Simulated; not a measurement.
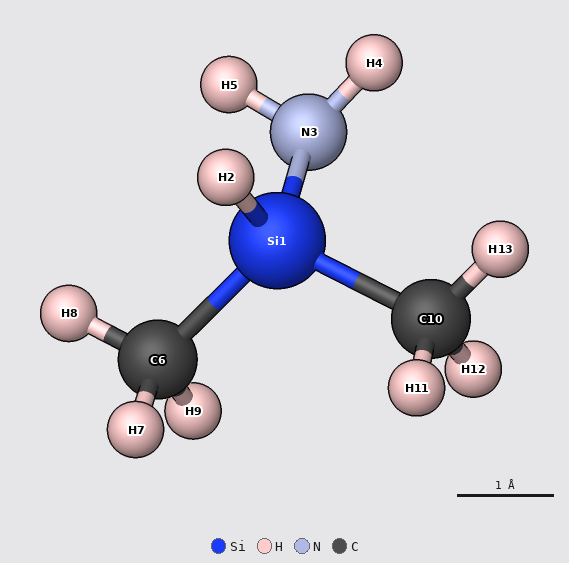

*The starting structure (ball-and-stick view, seen at a tilt; atoms are numbered from 1 in the order of the input).*

Bond lengths as drawn: C–H 1.08 Å, C–Si 1.86 Å, H–N 1.02 Å, H–Si 1.43 Å and N–Si 1.75 Å.

Run report: C2H9NSi, molecular dynamics (part 1 of 2)

- system: C2H9NSi
- method: RHF/STO-3G

It belongs to a series of runs on one base structure; here: dynamics from the start. Figures and captions count atoms from 1; the log counts them from 0 in places.

Input:
```yaml
crystal:
  periodic: [false, false, false]
  atoms:
    - { symbol: Si, position_ang: [0.034003, -0.020808, -0.090379] }
    - { symbol: H, position_ang: [0.139606, -0.10734, 1.331591] }
    - { symbol: "N", position_ang: [1.60822, 0.072418, -0.845125] }
    - { symbol: H, position_ang: [2.202223, -0.74141, -0.666359] }
    - { symbol: H, position_ang: [2.15512, 0.89014, -0.56342] }
    - { symbol: C, position_ang: [-0.911106, 1.521511, -0.519284] }
    - { symbol: H, position_ang: [-1.899779, 1.509426, -0.079149] }
    - { symbol: H, position_ang: [-0.404682, 2.407311, -0.1584] }
    - { symbol: H, position_ang: [-1.028261, 1.625023, -1.5898] }
    - { symbol: C, position_ang: [-0.824198, -1.547093, -0.715023] }
    - { symbol: H, position_ang: [-1.811397, -1.645749, -0.282212] }
    - { symbol: H, position_ang: [-0.937196, -1.521917, -1.790826] }
    - { symbol: H, position_ang: [-0.268252, -2.441613, -0.465314] }
basis:
  gaussian: { orbitals: STO-3G }
hamiltonian:
  xc: hf
md:
  timestep: 1.0
  n_steps: 100
  ensemble: nve
  temperature: 500.0
  initial_velocities: maxwell_boltzmann
  seed: 310718
  masses: [{ species: H, mass: 10.0 }]
```

Run on 1 thread of Arm Neoverse V1, 24 GiB of memory available, shared host.

Launched with:
```bash
dft run input.yaml --threads 1 --pin off --max-ram 2048MiB --backend cpu --events-out ev --progress --plain --runs-dir out
```

Output:
```
Engine: dft, aarch64-unknown-linux-gnu
Functional definition: HF
  exchange = exact_x
  correlation = 0
469 factors; integrals over basis functions are off by at most 1.1e-5 eV
mean field evaluation 1: about -11412.6453 eV, gradient 1.7e1 eV
mean field evaluation 2: about -11412.7479 eV, gradient 1.7e1 eV
mean field evaluation 4: about -11413.7265 eV, gradient 1.0e0 eV
mean field evaluation 8: about -11413.7316 eV, gradient 2.5e-5 eV
mean field -11413.73164948 eV, -419.4469016132 hartree, gradient 4.9e-5 eV, S^2 0.000000; 0 other end points of the search recorded, 0 dependent functions left out
the calculation of the forces begins
reference -11413.73164948 eV, -419.4469016132 hartree; 21, 21 occupied and 12, 12 virtual orbitals, 469 factors
md step     0: t =     0.00 fs  T =   500.0 K  F+E_penalty+E_count = -11413.73164948 eV  E_kin = 0.710930 eV  conserved = -11413.02071949 eV  (25 SCF iters)
these checks for a lower state are left out or cut short: starts, cluster_reference, orbital_swaps, neighbouring_geometries, increment
469 factors; integrals over basis functions are off by at most 1.1e-5 eV
mean field evaluation 16: about -11413.7209 eV, gradient 9.2e-6 eV
mean field -11413.72093625 eV, -419.4465079093 hartree, gradient 9.2e-6 eV, S^2 0.000000; 0 other end points of the search recorded, 0 dependent functions left out
the calculation of the forces begins
reference -11413.72093625 eV, -419.4465079093 hartree; 21, 21 occupied and 12, 12 virtual orbitals, 469 factors
md step     1: t =     1.00 fs  T =   492.6 K  F+E_penalty+E_count = -11413.72093625 eV  E_kin = 0.700355 eV  conserved = -11413.02058139 eV  (22 SCF iters)
[... from here on the SCF iterations and repeated set-up lines of each step are left out, up to the last step ...]
md step     2: t =     2.00 fs  T =   471.7 K  F+E_penalty+E_count = -11413.69092867 eV  E_kin = 0.670737 eV  conserved = -11413.02019145 eV  (22 SCF iters)
md step     3: t =     3.00 fs  T =   441.8 K  F+E_penalty+E_count = -11413.64781067 eV  E_kin = 0.628141 eV  conserved = -11413.01967002 eV  (22 SCF iters)
md step     4: t =     4.00 fs  T =   408.4 K  F+E_penalty+E_count = -11413.59984777 eV  E_kin = 0.580682 eV  conserved = -11413.01916529 eV  (23 SCF iters)
md step     5: t =     5.00 fs  T =   377.1 K  F+E_penalty+E_count = -11413.55504627 eV  E_kin = 0.536237 eV  conserved = -11413.01880933 eV  (22 SCF iters)
md step     6: t =     6.00 fs  T =   351.9 K  F+E_penalty+E_count = -11413.51906984 eV  E_kin = 0.500389 eV  conserved = -11413.01868051 eV  (22 SCF iters)
md step     7: t =     7.00 fs  T =   334.2 K  F+E_penalty+E_count = -11413.49400563 eV  E_kin = 0.475222 eV  conserved = -11413.01878360 eV  (22 SCF iters)
md step     8: t =     8.00 fs  T =   323.0 K  F+E_penalty+E_count = -11413.47829535 eV  E_kin = 0.459243 eV  conserved = -11413.01905239 eV  (22 SCF iters)
md step     9: t =     9.00 fs  T =   315.4 K  F+E_penalty+E_count = -11413.46778656 eV  E_kin = 0.448413 eV  conserved = -11413.01937347 eV  (22 SCF iters)
md step    10: t =    10.00 fs  T =   308.0 K  F+E_penalty+E_count = -11413.45752301 eV  E_kin = 0.437900 eV  conserved = -11413.01962287 eV  (22 SCF iters)
md step    11: t =    11.00 fs  T =   298.2 K  F+E_penalty+E_count = -11413.44367791 eV  E_kin = 0.423969 eV  conserved = -11413.01970906 eV  (22 SCF iters)
md step    12: t =    12.00 fs  T =   285.1 K  F+E_penalty+E_count = -11413.42496798 eV  E_kin = 0.405362 eV  conserved = -11413.01960644 eV  (22 SCF iters)
md step    13: t =    13.00 fs  T =   269.8 K  F+E_penalty+E_count = -11413.40302188 eV  E_kin = 0.383653 eV  conserved = -11413.01936921 eV  (23 SCF iters)
md step    14: t =    14.00 fs  T =   254.9 K  F+E_penalty+E_count = -11413.38151208 eV  E_kin = 0.362400 eV  conserved = -11413.01911217 eV  (23 SCF iters)
md step    15: t =    15.00 fs  T =   242.9 K  F+E_penalty+E_count = -11413.36437284 eV  E_kin = 0.345414 eV  conserved = -11413.01895877 eV  (23 SCF iters)
md step    16: t =    16.00 fs  T =   235.6 K  F+E_penalty+E_count = -11413.35390925 eV  E_kin = 0.334931 eV  conserved = -11413.01897863 eV  (23 SCF iters)
md step    17: t =    17.00 fs  T =   232.5 K  F+E_penalty+E_count = -11413.34973902 eV  E_kin = 0.330586 eV  conserved = -11413.01915262 eV  (22 SCF iters)
md step    18: t =    18.00 fs  T =   231.9 K  F+E_penalty+E_count = -11413.34910240 eV  E_kin = 0.329718 eV  conserved = -11413.01938411 eV  (23 SCF iters)
md step    19: t =    19.00 fs  T =   231.2 K  F+E_penalty+E_count = -11413.34834540 eV  E_kin = 0.328791 eV  conserved = -11413.01955399 eV  (22 SCF iters)
md step    20: t =    20.00 fs  T =   228.7 K  F+E_penalty+E_count = -11413.34476470 eV  E_kin = 0.325186 eV  conserved = -11413.01957871 eV  (23 SCF iters)
md step    21: t =    21.00 fs  T =   224.0 K  F+E_penalty+E_count = -11413.33791615 eV  E_kin = 0.318473 eV  conserved = -11413.01944335 eV  (22 SCF iters)
md step    22: t =    22.00 fs  T =   218.5 K  F+E_penalty+E_count = -11413.32986525 eV  E_kin = 0.310665 eV  conserved = -11413.01920013 eV  (42 SCF iters)
md step    23: t =    23.00 fs  T =   214.8 K  F+E_penalty+E_count = -11413.32438718 eV  E_kin = 0.305446 eV  conserved = -11413.01894159 eV  (22 SCF iters)
md step    24: t =    24.00 fs  T =   215.7 K  F+E_penalty+E_count = -11413.32551124 eV  E_kin = 0.306744 eV  conserved = -11413.01876729 eV  (23 SCF iters)
md step    25: t =    25.00 fs  T =   223.1 K  F+E_penalty+E_count = -11413.33594782 eV  E_kin = 0.317197 eV  conserved = -11413.01875091 eV  (22 SCF iters)
md step    26: t =    26.00 fs  T =   237.0 K  F+E_penalty+E_count = -11413.35592562 eV  E_kin = 0.337010 eV  conserved = -11413.01891557 eV  (23 SCF iters)
md step    27: t =    27.00 fs  T =   255.7 K  F+E_penalty+E_count = -11413.38283754 eV  E_kin = 0.363615 eV  conserved = -11413.01922221 eV  (23 SCF iters)
md step    28: t =    28.00 fs  T =   275.9 K  F+E_penalty+E_count = -11413.41185809 eV  E_kin = 0.392277 eV  conserved = -11413.01958107 eV  (22 SCF iters)
md step    29: t =    29.00 fs  T =   293.6 K  F+E_penalty+E_count = -11413.43735111 eV  E_kin = 0.417468 eV  conserved = -11413.01988267 eV  (23 SCF iters)
md step    30: t =    30.00 fs  T =   305.6 K  F+E_penalty+E_count = -11413.45457453 eV  E_kin = 0.434535 eV  conserved = -11413.02003985 eV  (23 SCF iters)
md step    31: t =    31.00 fs  T =   310.2 K  F+E_penalty+E_count = -11413.46104444 eV  E_kin = 0.441026 eV  conserved = -11413.02001827 eV  (22 SCF iters)
md step    32: t =    32.00 fs  T =   307.5 K  F+E_penalty+E_count = -11413.45706301 eV  E_kin = 0.437213 eV  conserved = -11413.01984988 eV  (23 SCF iters)
md step    33: t =    33.00 fs  T =   299.3 K  F+E_penalty+E_count = -11413.44524129 eV  E_kin = 0.425629 eV  conserved = -11413.01961256 eV  (23 SCF iters)
md step    34: t =    34.00 fs  T =   288.3 K  F+E_penalty+E_count = -11413.42929296 eV  E_kin = 0.409898 eV  conserved = -11413.01939494 eV  (22 SCF iters)
md step    35: t =    35.00 fs  T =   276.7 K  F+E_penalty+E_count = -11413.41266145 eV  E_kin = 0.393404 eV  conserved = -11413.01925766 eV  (22 SCF iters)
md step    36: t =    36.00 fs  T =   266.1 K  F+E_penalty+E_count = -11413.39757397 eV  E_kin = 0.378362 eV  conserved = -11413.01921199 eV  (23 SCF iters)
md step    37: t =    37.00 fs  T =   257.1 K  F+E_penalty+E_count = -11413.38490841 eV  E_kin = 0.365607 eV  conserved = -11413.01930093 eV  (23 SCF iters)
md step    38: t =    38.00 fs  T =   249.7 K  F+E_penalty+E_count = -11413.37432227 eV  E_kin = 0.354984 eV  conserved = -11413.01933851 eV  (23 SCF iters)
md step    39: t =    39.00 fs  T =   243.3 K  F+E_penalty+E_count = -11413.36533180 eV  E_kin = 0.345966 eV  conserved = -11413.01936572 eV  (22 SCF iters)
md step    40: t =    40.00 fs  T =   237.8 K  F+E_penalty+E_count = -11413.35751175 eV  E_kin = 0.338137 eV  conserved = -11413.01937432 eV  (22 SCF iters)
md step    41: t =    41.00 fs  T =   233.0 K  F+E_penalty+E_count = -11413.35071597 eV  E_kin = 0.331343 eV  conserved = -11413.01937257 eV  (22 SCF iters)
md step    42: t =    42.00 fs  T =   229.0 K  F+E_penalty+E_count = -11413.34496360 eV  E_kin = 0.325590 eV  conserved = -11413.01937360 eV  (22 SCF iters)
md step    43: t =    43.00 fs  T =   225.6 K  F+E_penalty+E_count = -11413.34022778 eV  E_kin = 0.320840 eV  conserved = -11413.01938822 eV  (22 SCF iters)
md step    44: t =    44.00 fs  T =   222.8 K  F+E_penalty+E_count = -11413.33624942 eV  E_kin = 0.316826 eV  conserved = -11413.01942373 eV  (22 SCF iters)
md step    45: t =    45.00 fs  T =   220.1 K  F+E_penalty+E_count = -11413.33242299 eV  E_kin = 0.312942 eV  conserved = -11413.01948124 eV  (22 SCF iters)
md step    46: t =    46.00 fs  T =   216.8 K  F+E_penalty+E_count = -11413.32779534 eV  E_kin = 0.308244 eV  conserved = -11413.01955087 eV  (22 SCF iters)
md step    47: t =    47.00 fs  T =   212.1 K  F+E_penalty+E_count = -11413.32124323 eV  E_kin = 0.301635 eV  conserved = -11413.01960868 eV  (22 SCF iters)
md step    48: t =    48.00 fs  T =   205.5 K  F+E_penalty+E_count = -11413.31186659 eV  E_kin = 0.292245 eV  conserved = -11413.01962143 eV  (22 SCF iters)
md step    49: t =    49.00 fs  T =   196.9 K  F+E_penalty+E_count = -11413.29951023 eV  E_kin = 0.279949 eV  conserved = -11413.01956138 eV  (22 SCF iters)
md step    50: t =    50.00 fs  T =   186.9 K  F+E_penalty+E_count = -11413.28517670 eV  E_kin = 0.265751 eV  conserved = -11413.01942569 eV  (22 SCF iters)
md step    51: t =    51.00 fs  T =   177.1 K  F+E_penalty+E_count = -11413.27104014 eV  E_kin = 0.251792 eV  conserved = -11413.01924853 eV  (22 SCF iters)
md step    52: t =    52.00 fs  T =   169.4 K  F+E_penalty+E_count = -11413.25989750 eV  E_kin = 0.240804 eV  conserved = -11413.01909336 eV  (22 SCF iters)
md step    53: t =    53.00 fs  T =   165.4 K  F+E_penalty+E_count = -11413.25417964 eV  E_kin = 0.235153 eV  conserved = -11413.01902692 eV  (22 SCF iters)
md step    54: t =    54.00 fs  T =   165.9 K  F+E_penalty+E_count = -11413.25493908 eV  E_kin = 0.235857 eV  conserved = -11413.01908179 eV  (22 SCF iters)
md step    55: t =    55.00 fs  T =   170.3 K  F+E_penalty+E_count = -11413.26136644 eV  E_kin = 0.242133 eV  conserved = -11413.01923332 eV  (22 SCF iters)
md step    56: t =    56.00 fs  T =   177.1 K  F+E_penalty+E_count = -11413.27117644 eV  E_kin = 0.251767 eV  conserved = -11413.01940907 eV  (22 SCF iters)
md step    57: t =    57.00 fs  T =   184.4 K  F+E_penalty+E_count = -11413.28170402 eV  E_kin = 0.262172 eV  conserved = -11413.01953173 eV  (22 SCF iters)
md step    58: t =    58.00 fs  T =   190.9 K  F+E_penalty+E_count = -11413.29105915 eV  E_kin = 0.271489 eV  conserved = -11413.01956995 eV  (22 SCF iters)
md step    59: t =    59.00 fs  T =   196.3 K  F+E_penalty+E_count = -11413.29861090 eV  E_kin = 0.279058 eV  conserved = -11413.01955310 eV  (22 SCF iters)
md step    60: t =    60.00 fs  T =   200.5 K  F+E_penalty+E_count = -11413.30457626 eV  E_kin = 0.285038 eV  conserved = -11413.01953854 eV  (40 SCF iters)
md step    61: t =    61.00 fs  T =   203.7 K  F+E_penalty+E_count = -11413.30918189 eV  E_kin = 0.289621 eV  conserved = -11413.01956104 eV  (22 SCF iters)
md step    62: t =    62.00 fs  T =   205.7 K  F+E_penalty+E_count = -11413.31214181 eV  E_kin = 0.292534 eV  conserved = -11413.01960769 eV  (22 SCF iters)
md step    63: t =    63.00 fs  T =   206.2 K  F+E_penalty+E_count = -11413.31282128 eV  E_kin = 0.293184 eV  conserved = -11413.01963744 eV  (22 SCF iters)
md step    64: t =    64.00 fs  T =   204.8 K  F+E_penalty+E_count = -11413.31083046 eV  E_kin = 0.291213 eV  conserved = -11413.01961716 eV  (22 SCF iters)
md step    65: t =    65.00 fs  T =   201.8 K  F+E_penalty+E_count = -11413.30652146 eV  E_kin = 0.286979 eV  conserved = -11413.01954271 eV  (23 SCF iters)
md step    66: t =    66.00 fs  T =   198.1 K  F+E_penalty+E_count = -11413.30107003 eV  E_kin = 0.281636 eV  conserved = -11413.01943372 eV  (22 SCF iters)
md step    67: t =    67.00 fs  T =   194.7 K  F+E_penalty+E_count = -11413.29619446 eV  E_kin = 0.276877 eV  conserved = -11413.01931721 eV  (22 SCF iters)
md step    68: t =    68.00 fs  T =   193.1 K  F+E_penalty+E_count = -11413.29374382 eV  E_kin = 0.274528 eV  conserved = -11413.01921624 eV  (23 SCF iters)
md step    69: t =    69.00 fs  T =   194.2 K  F+E_penalty+E_count = -11413.29533016 eV  E_kin = 0.276182 eV  conserved = -11413.01914844 eV  (23 SCF iters)
md step    70: t =    70.00 fs  T =   199.0 K  F+E_penalty+E_count = -11413.30203979 eV  E_kin = 0.282912 eV  conserved = -11413.01912826 eV  (23 SCF iters)
md step    71: t =    71.00 fs  T =   207.5 K  F+E_penalty+E_count = -11413.31419366 eV  E_kin = 0.295026 eV  conserved = -11413.01916802 eV  (23 SCF iters)
md step    72: t =    72.00 fs  T =   219.3 K  F+E_penalty+E_count = -11413.33115612 eV  E_kin = 0.311884 eV  conserved = -11413.01927255 eV  (22 SCF iters)
md step    73: t =    73.00 fs  T =   233.4 K  F+E_penalty+E_count = -11413.35127322 eV  E_kin = 0.331843 eV  conserved = -11413.01943026 eV  (22 SCF iters)
md step    74: t =    74.00 fs  T =   247.9 K  F+E_penalty+E_count = -11413.37206469 eV  E_kin = 0.352456 eV  conserved = -11413.01960848 eV  (22 SCF iters)
md step    75: t =    75.00 fs  T =   260.9 K  F+E_penalty+E_count = -11413.39073773 eV  E_kin = 0.370979 eV  conserved = -11413.01975894 eV  (22 SCF iters)
md step    76: t =    76.00 fs  T =   270.8 K  F+E_penalty+E_count = -11413.40493053 eV  E_kin = 0.385094 eV  conserved = -11413.01983605 eV  (22 SCF iters)
md step    77: t =    77.00 fs  T =   276.8 K  F+E_penalty+E_count = -11413.41340196 eV  E_kin = 0.393580 eV  conserved = -11413.01982214 eV  (22 SCF iters)
md step    78: t =    78.00 fs  T =   278.9 K  F+E_penalty+E_count = -11413.41630606 eV  E_kin = 0.396570 eV  conserved = -11413.01973561 eV  (22 SCF iters)
md step    79: t =    79.00 fs  T =   278.0 K  F+E_penalty+E_count = -11413.41490005 eV  E_kin = 0.395278 eV  conserved = -11413.01962233 eV  (23 SCF iters)
md step    80: t =    80.00 fs  T =   275.2 K  F+E_penalty+E_count = -11413.41087797 eV  E_kin = 0.391358 eV  conserved = -11413.01952025 eV  (22 SCF iters)
md step    81: t =    81.00 fs  T =   271.7 K  F+E_penalty+E_count = -11413.40575900 eV  E_kin = 0.386369 eV  conserved = -11413.01938959 eV  (23 SCF iters)
md step    82: t =    82.00 fs  T =   268.4 K  F+E_penalty+E_count = -11413.40094068 eV  E_kin = 0.381631 eV  conserved = -11413.01930974 eV  (23 SCF iters)
md step    83: t =    83.00 fs  T =   266.1 K  F+E_penalty+E_count = -11413.39762865 eV  E_kin = 0.378410 eV  conserved = -11413.01921898 eV  (22 SCF iters)
md step    84: t =    84.00 fs  T =   265.9 K  F+E_penalty+E_count = -11413.39722053 eV  E_kin = 0.378095 eV  conserved = -11413.01912591 eV  (22 SCF iters)
md step    85: t =    85.00 fs  T =   268.7 K  F+E_penalty+E_count = -11413.40111987 eV  E_kin = 0.382059 eV  conserved = -11413.01906092 eV  (23 SCF iters)
md step    86: t =    86.00 fs  T =   275.1 K  F+E_penalty+E_count = -11413.41027569 eV  E_kin = 0.391217 eV  conserved = -11413.01905881 eV  (23 SCF iters)
md step    87: t =    87.00 fs  T =   285.2 K  F+E_penalty+E_count = -11413.42466083 eV  E_kin = 0.405523 eV  conserved = -11413.01913793 eV  (22 SCF iters)
md step    88: t =    88.00 fs  T =   298.0 K  F+E_penalty+E_count = -11413.44298736 eV  E_kin = 0.423696 eV  conserved = -11413.01929179 eV  (22 SCF iters)
md step    89: t =    89.00 fs  T =   311.8 K  F+E_penalty+E_count = -11413.46279904 eV  E_kin = 0.443306 eV  conserved = -11413.01949263 eV  (23 SCF iters)
md step    90: t =    90.00 fs  T =   324.4 K  F+E_penalty+E_count = -11413.48089824 eV  E_kin = 0.461196 eV  conserved = -11413.01970186 eV  (23 SCF iters)
```

Timing: the run behind this (13 atoms in its input) took 61 s (wall time) on one thread of Arm Neoverse V1. The machine was shared, so the time is rough. The program was a development build.
